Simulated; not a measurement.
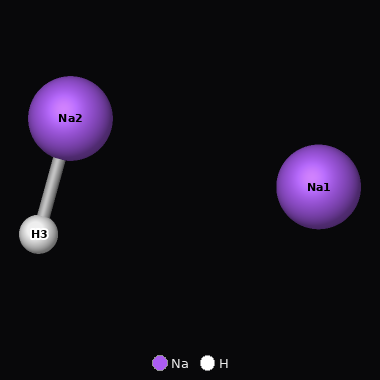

The system is Na⁺ + NaH; the picture shows the reference structure. The first coordinate is: distance Na1–Na2; the second: distance Na2–H3. Nothing is relaxed (the angle Na1–Na2–H3 is fixed at 90 degrees). Grid: 17 × 17 points. Energies: eV, counted from Na with charge +1 far from the relaxed NaH (each part in its own basis). The reference is spin-restricted, so regions where a bond is pulled apart into radicals lie too high. The D4 coefficients can switch as the alkali atoms part, which puts small steps into the map. The calculation used an electronic-structure code, RKS PBE-D4/def2-TZVPD.

Its coordinates:

```yaml
atoms:
  - { symbol: Na, position_ang: [-3.9590, 0.0000, 0.0000] }
  - { symbol: Na, position_ang: [0.0000, 0.0000, 0.0000] }
  - { symbol: H, position_ang: [0.0000, 1.8480, 0.0000] }
```

Range: distance Na1–Na2 from 2.656 to 5.056 Å; distance Na2–H3 from 1.576 to 3.976 Å.

What will the energy surface look like?

Answer. The lowest grid point is at distance Na1–Na2 = 3.959 Å, distance Na2–H3 = 1.848 Å, −0.19 eV from Na with charge +1 far from the relaxed NaH (each part in its own basis). The highest grid point, distance Na1–Na2 = 2.656 Å, distance Na2–H3 = 3.976 Å, lies 2.22 eV above the lowest.

```tsv
distance Na2–H3 ↓, distance Na1–Na2 →	2.656	2.817	3.052	3.327	3.631	3.959	4.307	4.674	5.056
3.783	1.92	1.76	1.60	1.48	1.41	1.27	1.27	1.30	1.34
3.408	1.63	1.48	1.32	1.22	1.15	1.00	1.00	1.03	1.07
3.051	1.28	1.14	1.00	0.90	0.83	0.69	0.68	0.71	0.75
2.712	0.90	0.76	0.63	0.54	0.49	0.35	0.34	0.37	0.41
2.395	0.51	0.39	0.27	0.20	0.16	0.09	0.04	0.07	0.10
2.105	0.22	0.11	0.00	−0.06	−0.09	−0.11	−0.10	−0.08	−0.05
1.848	0.09	−0.01	−0.10	−0.15	−0.17	−0.19	−0.17	−0.14	−0.11
1.641	0.24	0.15	0.06	0.02	0.00	−0.01	0.02	0.05	0.08
```

The table holds every second grid line.

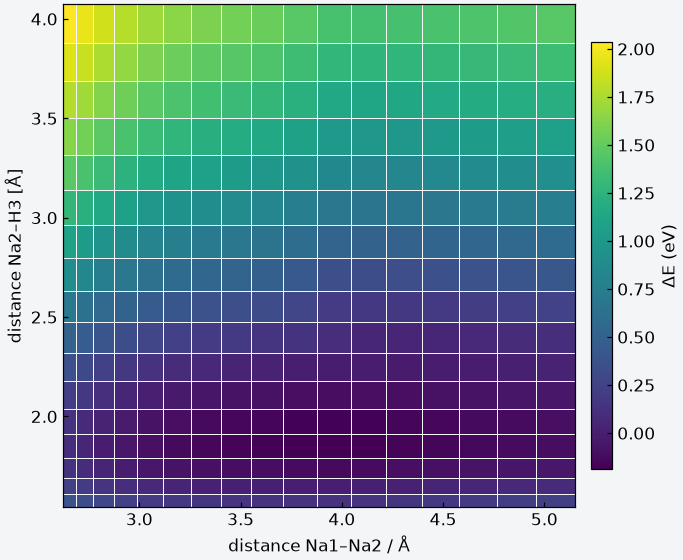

Drawn: one coloured cell a grid point.

Time for the 289 points that were run: 16 min on 1 thread of Arm Neoverse N1, with other jobs on the host.
